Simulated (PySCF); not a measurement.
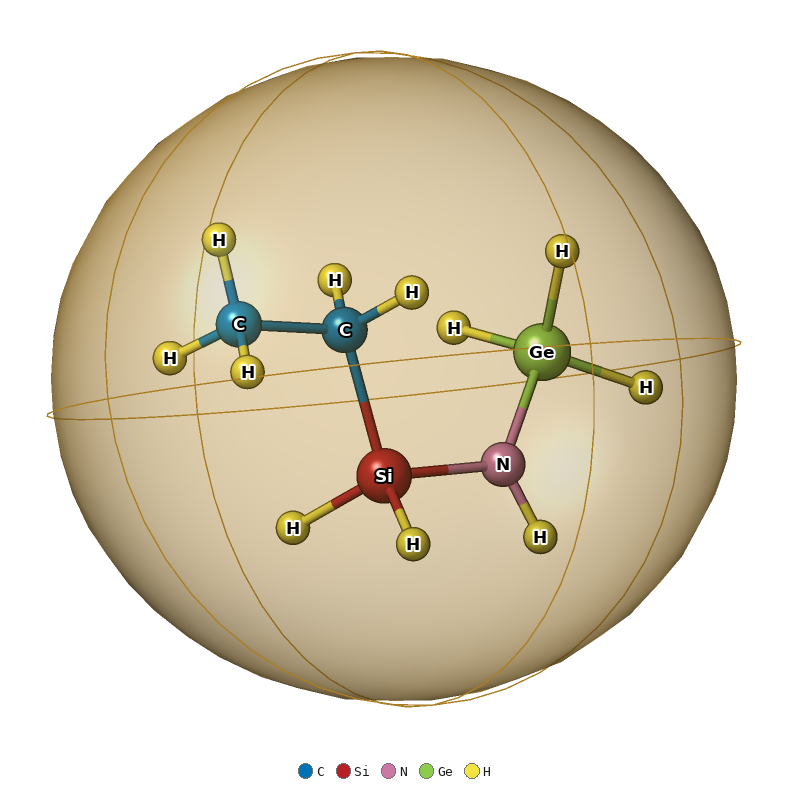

The ellipsoid shows the static dipole polarisability: its half-axes are proportional to the principal values. The computed structure is the end point of a GFN2-xTB optimisation. No frequency run is at hand to confirm it as a minimum. Level of theory: PBE0/def2-SVPD (PySCF 2.14.0).

**Give the principal values, the mean and the anisotropy.**

Principal values 76.8, 85.9, 101.8 bohr³; mean 88.2 bohr³ (13.06 Å³); anisotropy 22.0 bohr³, so the longest axis is 1.33 times the shortest.

The geometry is semi-empirical. Around Ge, Si such bond lengths and angles can be off by a tenth of an ångström or more and by several degrees, and values that hang on the shape move with them.

Time and hardware: the TDDFT PBE0/def2-SVPD run behind this (16 atoms in its input) took 93 s of wall time on one thread of Intel Xeon at 2.5 GHz, with a peak memory of 0.88 GiB. The host was shared with other jobs, which can slow a run.
